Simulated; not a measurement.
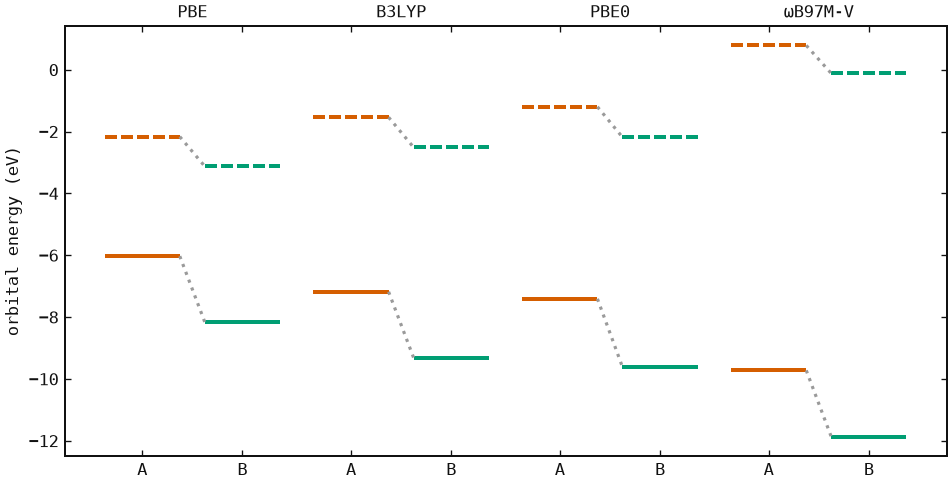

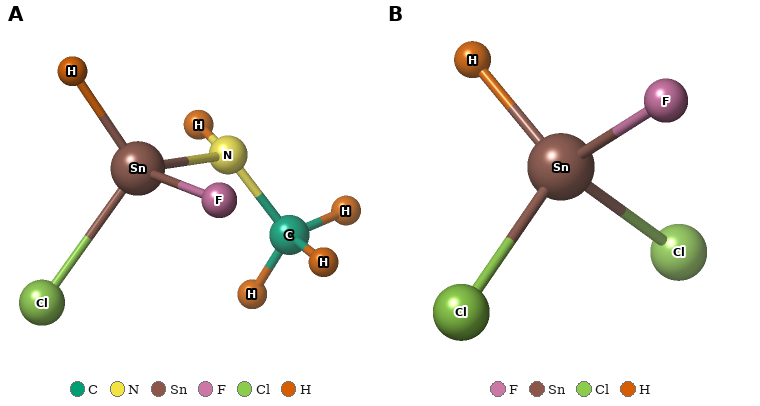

One change: A, CH₅ClFNSn (SMILES C[NH][Sn@H]([F])[Cl]), becomes B, SnHCl₂F (SMILES [F][SnH]([Cl])[Cl]). CH₄N (bound through N) on Sn is replaced by Cl. HOMO (solid) and LUMO (dashed) computed in def2-TZVPP at PBE0-D4/def2-TZVP geometries, both minima by their frequencies, gas phase. Empty levels above zero depend strongly on the basis.

> What does the change do to HOMO and LUMO?

PBE: the HOMO falls by 2.14 eV, the LUMO falls by 0.96 eV, and the separation goes from 3.87 to 5.04 eV. B3LYP: the HOMO falls by 2.14 eV, the LUMO falls by 0.97 eV, and the separation goes from 5.64 to 6.81 eV. PBE0: the HOMO falls by 2.21 eV, the LUMO falls by 0.98 eV, and the separation goes from 6.21 to 7.44 eV. ωB97M-V: the HOMO falls by 2.15 eV, the LUMO falls by 0.91 eV, and the separation goes from 10.51 to 11.76 eV.

> Do the functionals agree on the effect?

They agree on the direction for both levels; the HOMO shift lies between −2.21 and −2.14 eV and the LUMO shift between −0.98 and −0.91 eV, while the separations themselves differ by up to 6.7 eV between functionals.

Note: core potentials past krypton; spin-orbit coupling is left out, and with Sn it can shift these values; one conformer of each flexible molecule.
